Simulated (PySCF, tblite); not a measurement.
# BrCl: metal-cation adducts

What do calculations give for the metal-cation adducts of BrCl (`ClBr`)?

Programs: tblite 0.8.0 and PySCF 2.14.0, with routines of our own; each step states its level. All values are computed. Atoms count from 0.

## 1. The system as given

2 atoms, charge 0, multiplicity 1; geometry from: start built from the parent or by distance geometry.

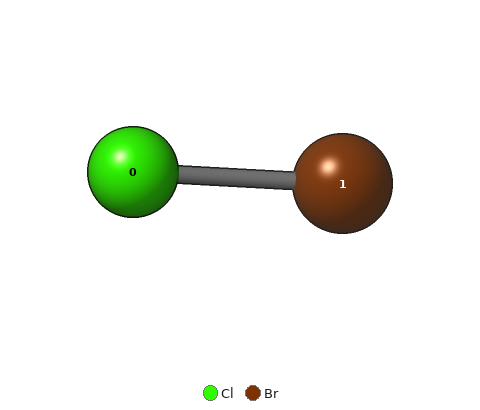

The starting geometry (chlorine green, bromine brown).

## 2. Geometry optimisation with GFN2-xTB

The job: settings as JSON, then the geometry in Å.

```
{"job": {"kind": "relax", "xc": "GFN2-xTB", "basis": "xTB"}, "charge": 0, "multiplicity": 1}
Cl     1.128600    -0.006100    -0.005300
Br    -1.123100     0.008700    -0.023000
```

Command:

```console
$ OMP_NUM_THREADS=1 python redox_run.py task.json out
```

One launch serves the whole session: the jobs run in the order shown.

What it wrote:

```text
step      E/eV     max force
  0    -234.70413    1.197
  1    -234.74011    0.899
  2    -234.77603    0.279
  3    -234.77884    0.044
  4    -234.77892    0.002
```

Relaxation path:

```tsv
step	energy from step 0 (eV)	largest force (eV/Å)
0	0.0000	1.1971
1	-0.0360	0.8990
2	-0.0719	0.2790
3	-0.0747	0.0440
4	-0.0748	0.0020
```

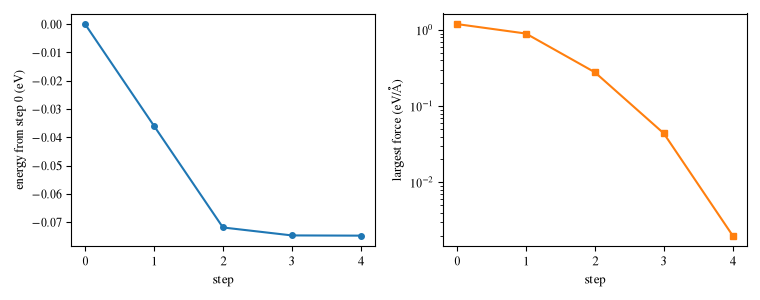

Energy and largest force along the relaxation.

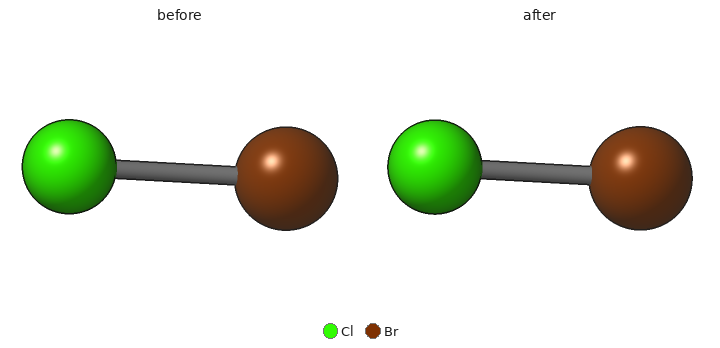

The geometry before (left) and after (right).

The bond:

```tsv
bond	before (Å)	after (Å)	change (Å)
Cl0–Br1	2.252	2.136	-0.116
```

The end geometry stands in the next job.

## 3. Vibrational analysis with GFN2-xTB

The job: settings as JSON, then the geometry in Å.

```
{"job": {"kind": "ir", "xc": "GFN2-xTB", "basis": "xTB"}, "charge": 0, "multiplicity": 1}
Cl     1.070566    -0.005737    -0.005739
Br    -1.065052     0.008273    -0.022558
```

What it wrote:

```text
mode    cm-1     km/mol
  1     378.6     92.89
ZPE 2.265  H(298)-E 11.809  G(298)-E -59.922 kJ/mol  S 240.59 J/(mol K)
```

Which atoms move in the most intense modes:

```tsv
cm⁻¹	km/mol	atoms
379	92.9	Cl0 69 %, Br1 31 %
```

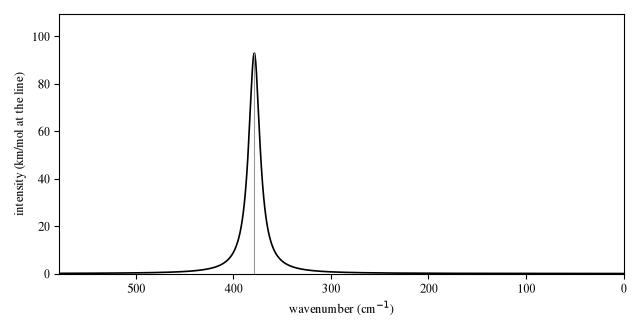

The infrared spectrum from these modes, unscaled. Lines are broadened to a width of 14 cm⁻¹ (Lorentzian).

## 4. Relaxing the molecule at PBE0-D3(BJ)/def2-SVP

The job: settings as JSON, then the geometry in Å.

```
{"job": {"xc": "PBE0", "basis": "def2-SVP", "d3": "d3bj", "grid": 1, "kind": "geom"}, "charge": 0, "multiplicity": 1}
Cl     1.070566    -0.005737    -0.005739
Br    -1.065052     0.008273    -0.022558
```

What it wrote:

```text
step   0  E = -3033.42139358  max force = 0.010124
step   1  E = -3033.42161017  max force = 0.003697
step   2  E = -3033.42165482  max force = 0.000252
step   3  E = -3033.42165530  max force = 0.000022
optimisation converged
```

It took 3 s on 1 thread of Arm Neoverse V1, shared host.

Relaxation path:

```tsv
step	energy from step 0 (eV)	largest force component (eV/Å)
0	0.0000	0.5206
1	-0.0059	0.1901
2	-0.0071	0.0130
3	-0.0071	0.0011
```

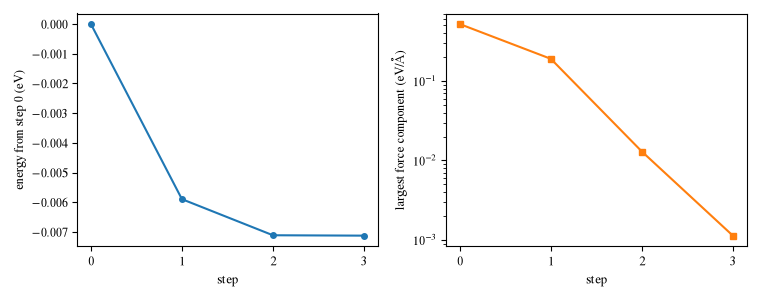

Energy and force, step by step.

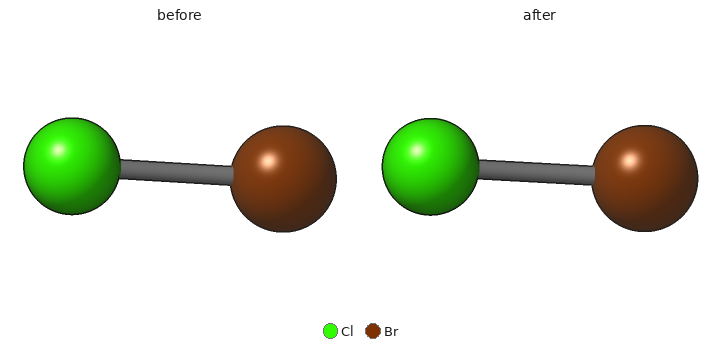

Before and after, at one scale.

The bond:

```tsv
bond	before (Å)	after (Å)	change (Å)
Cl0–Br1	2.136	2.165	+0.029
```

The next job starts from the end point, and lists it.

```tsv
at the end point	value
point group (found at 0.08 Å tolerance)	Cinfv
rotational constants (GHz, main isotopes)	4.450, 4.450
dipole moment (D)	0.55
```

## 5. Harmonic vibrations (BrCl): PBE0-D3(BJ)/def2-SVP

The job: settings as JSON, then the geometry in Å.

```
{"job": {"xc": "PBE0", "basis": "def2-SVP", "d3": "d3bj", "grid": 2, "kind": "hessian"}, "charge": 0, "multiplicity": 1}
Cl     1.085043    -0.009748    -0.001180
Br    -1.079463     0.012064    -0.027229
```

What it wrote:

```text
coarse grid: 13648 points
cycle   1  E = -3033.4152002261  dE = -9.751e-01  |g| = 1.706e-01  |ddm| = 1.643e+00
cycle   2  E = -3033.4139471758  dE =  1.253e-03  |g| = 1.817e-01  |ddm| = 3.299e-01
cycle   3  E = -3033.4214380980  dE = -7.491e-03  |g| = 2.673e-02  |ddm| = 2.210e-01
cycle   4  E = -3033.4216270926  dE = -1.890e-04  |g| = 9.677e-03  |ddm| = 4.150e-02
cycle   5  E = -3033.4216552625  dE = -2.817e-05  |g| = 3.599e-04  |ddm| = 1.013e-02
cycle   6  E = -3033.4216552956  dE = -3.315e-08  |g| = 1.039e-04  |ddm| = 7.055e-04
final grid: 24824 points
cycle   7  E = -3033.4216291939  dE = -1.564e-09  |g| = 8.276e-05  |ddm| = 1.852e-04
cycle   8  E = -3033.4216291942  dE = -3.347e-10  |g| = 5.815e-05  |ddm| = 1.100e-04
cycle   9  E = -3033.4216291946  dE = -4.247e-10  |g| = 8.108e-06  |ddm| = 4.947e-05
cycle  10  E = -3033.4216291946  dE = -5.457e-12  |g| = 5.174e-07  |ddm| = 1.012e-05
converged SCF energy = -3033.4216291946

mode    cm-1
  1     434.2
ZPE 2.597  H(298)-E 12.002  G(298)-E -59.547 kJ/mol  S 239.98 J/(mol K)
```

It took 8.9 s on 1 thread of Arm Neoverse V1, shared host.

Zero-point energy 2.60 kJ/mol (xTB gave 2.27).

## 6. Single point (BrCl): wB97X-D3(BJ)/def2-TZVP

Geometry: PBE0-D3(BJ)/def2-SVP.

The job: settings as JSON, then the geometry in Å.

```
{"job": {"kind": "sp", "xc": "wB97X", "basis": "def2-TZVP", "d3": "d3bj", "grid": 2}, "charge": 0, "multiplicity": 1}
Cl     1.085043    -0.009748    -0.001180
Br    -1.079463     0.012064    -0.027229
```

What it wrote:

```text
coarse grid: 13648 points
cycle   1  E = -3034.2439772138  dE = -9.978e-01  |g| = 3.704e-01  |ddm| = 1.454e+00
cycle   2  E = -3034.2543821310  dE = -1.040e-02  |g| = 2.751e-01  |ddm| = 3.245e-01
cycle   3  E = -3034.2626621569  dE = -8.280e-03  |g| = 1.867e-02  |ddm| = 1.480e-01
cycle   4  E = -3034.2627291784  dE = -6.702e-05  |g| = 8.845e-03  |ddm| = 2.082e-02
cycle   5  E = -3034.2627472863  dE = -1.811e-05  |g| = 1.517e-03  |ddm| = 7.426e-03
cycle   6  E = -3034.2627483476  dE = -1.061e-06  |g| = 2.138e-04  |ddm| = 2.260e-03
final grid: 24824 points
cycle   7  E = -3034.2627503784  dE = -1.339e-08  |g| = 1.855e-04  |ddm| = 3.529e-04
cycle   8  E = -3034.2627503810  dE = -2.592e-09  |g| = 1.749e-04  |ddm| = 2.904e-04
cycle   9  E = -3034.2627503865  dE = -5.437e-09  |g| = 9.970e-06  |ddm| = 1.239e-04
converged SCF energy = -3034.2627503865
```

Run time: 1.8 s. Hardware: 1 thread of Arm Neoverse V1, shared host.

## 7. Relaxing the molecule with GFN2-xTB

This step treats CuBrCl+, `ClBr.[Cu+]`.

The job: settings as JSON, then the geometry in Å.

```
{"job": {"kind": "relax", "xc": "GFN2-xTB", "basis": "xTB"}, "charge": 1, "multiplicity": 1}
Cl     1.101300    -0.015900    -0.006500
Br    -1.090200     0.020700    -0.050200
Cu    -3.699000     0.206900    -0.106700
```

What it wrote:

```text
step      E/eV     max force
  0    -327.47023    0.646
  1    -327.47840    0.501
  2    -327.49046    0.292
  3    -327.49210    0.253
  4    -327.51590    0.371
  5    -327.52847    1.114
  6    -327.54803    0.608
  7    -327.56811    0.562
  8    -327.67281    1.123
  9    -327.79015    1.545
 10    -327.86792    1.877
 11    -327.73490    2.877
 12    -328.00142    0.788
 13    -328.02850    0.608
 14    -328.04850    0.262
 15    -328.05163    0.280
 16    -328.05511    0.207
 17    -328.05673    0.122
 18    -328.05741    0.031
 19    -328.05750    0.004
```

Hardware: 1 thread of Arm Neoverse V1, shared host.

The steps of the relaxation: (the energy doesn't fall at every step)

```tsv
step	energy from step 0 (eV)	largest force (eV/Å)
0	0.0000	0.6464
1	-0.0082	0.5015
2	-0.0202	0.2917
3	-0.0219	0.2533
4	-0.0457	0.3708
5	-0.0582	1.1141
6	-0.0778	0.6083
7	-0.0979	0.5625
8	-0.2026	1.1234
9	-0.3199	1.5452
10	-0.3977	1.8771
11	-0.2647	2.8766
12	-0.5312	0.7884
13	-0.5583	0.6080
14	-0.5783	0.2623
15	-0.5814	0.2796
16	-0.5849	0.2072
17	-0.5865	0.1218
18	-0.5872	0.0311
19	-0.5873	0.0036
```

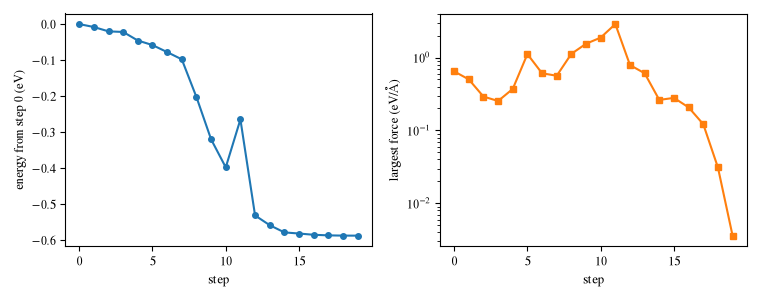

Energy and force, step by step.

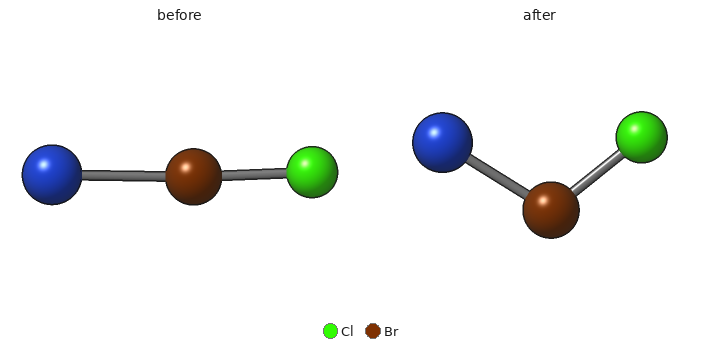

Before and after, at one scale.

Distances of close pairs at the start and the end, largest changes first:

```tsv
bond	before (Å)	after (Å)	change (Å)
Br1–Cu2	2.616	2.363	-0.253
Cl0–Br1	2.192	2.147	-0.046
```

The end geometry stands in the next job.

## 8. Vibrational analysis with GFN2-xTB

The job: settings as JSON, then the geometry in Å.

```
{"job": {"kind": "ir", "xc": "GFN2-xTB", "basis": "xTB"}, "charge": 1, "multiplicity": 1}
Cl     0.579463     0.449239    -0.030844
Br    -1.167773    -0.797729    -0.026727
Cu    -3.099558     0.560258    -0.105862
```

What it wrote:

```text
mode    cm-1     km/mol
  1      73.5      2.67
  2     166.4      4.62
  3     368.4     32.21
ZPE 3.638  H(298)-E 18.131  G(298)-E -76.497 kJ/mol  S 317.38 J/(mol K)
```

The strongest bands and the atoms that carry them (share of the mass-weighted mode):

```tsv
cm⁻¹	km/mol	atoms
74	2.7	Cl0 49 %, Cu2 28 %, Br1 23 %
166	4.6	Cu2 54 %, Br1 45 %
368	32.2	Cl0 69 %, Br1 31 %
```

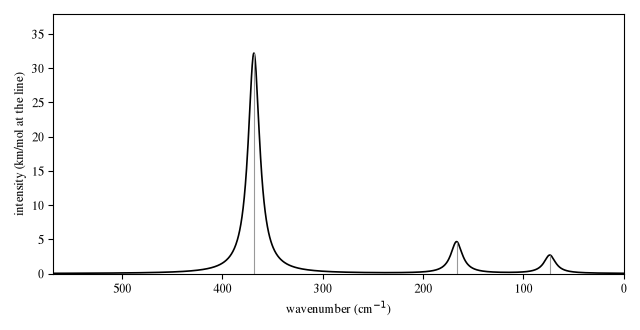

The infrared spectrum from these modes, unscaled. Lines are broadened to a width of 14 cm⁻¹ (Lorentzian).

## 9. Relaxing the molecule at PBE0-D3(BJ)/def2-SVP

This step treats CuBrCl+, `ClBr.[Cu+]`.

The job: settings as JSON, then the geometry in Å.

```
{"job": {"xc": "PBE0", "basis": "def2-SVP", "d3": "d3bj", "grid": 1, "kind": "geom"}, "charge": 1, "multiplicity": 1}
Cl     0.579463     0.449239    -0.030844
Br    -1.167773    -0.797729    -0.026727
Cu    -3.099558     0.560258    -0.105862
```

What it wrote:

```text
step   0  E = -4673.18777146  max force = 0.007888
step   1  E = -4673.18925681  max force = 0.001712
step   2  E = -4673.18936492  max force = 0.001372
step   3  E = -4673.18950274  max force = 0.001292
step   4  E = -4673.18951804  max force = 0.000570
step   5  E = -4673.18953909  max force = 0.001415
step   6  E = -4673.18954309  max force = 0.001090
step   7  E = -4673.18954003  max force = 0.000318
step   8  E = -4673.18953841  max force = 0.000183
optimisation converged
```

Wall time 24 s (1 thread of Arm Neoverse V1, shared host).

Step by step:

```tsv
step	energy from step 0 (eV)	largest force component (eV/Å)
0	0.0000	0.4056
1	-0.0404	0.0880
2	-0.0434	0.0706
3	-0.0471	0.0664
4	-0.0475	0.0293
5	-0.0481	0.0728
6	-0.0482	0.0561
7	-0.0481	0.0164
8	-0.0481	0.0094
```

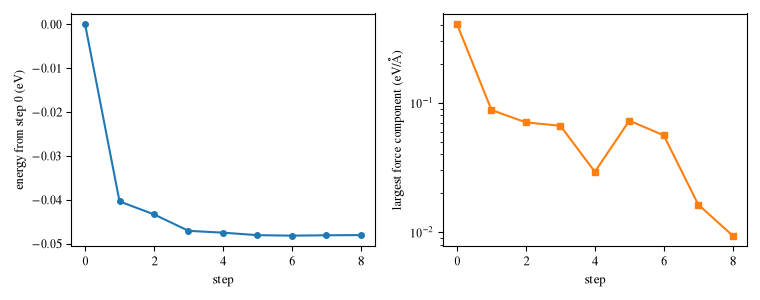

Energy and largest force along the relaxation.

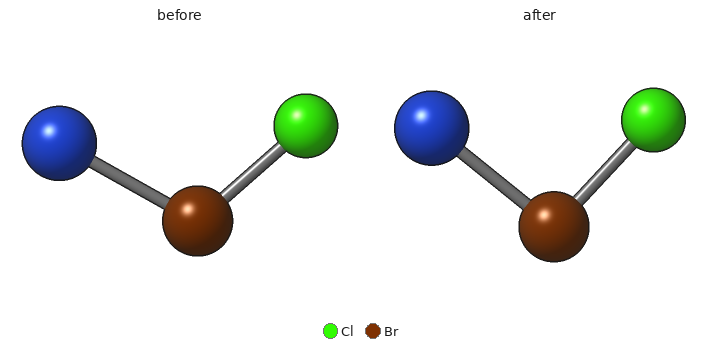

The geometry before (left) and after (right).

Distances of close pairs at the start and the end, largest changes first:

```tsv
bond	before (Å)	after (Å)	change (Å)
Cl0–Br1	2.147	2.174	+0.028
Br1–Cu2	2.363	2.343	-0.020
```

The end geometry stands in the next job.

```tsv
at the end point	value
point group (found at 0.08 Å tolerance)	Cs
rotational constants (GHz, main isotopes)	5.385, 1.870, 1.388
```

(Part 1 of 3 ends here.)
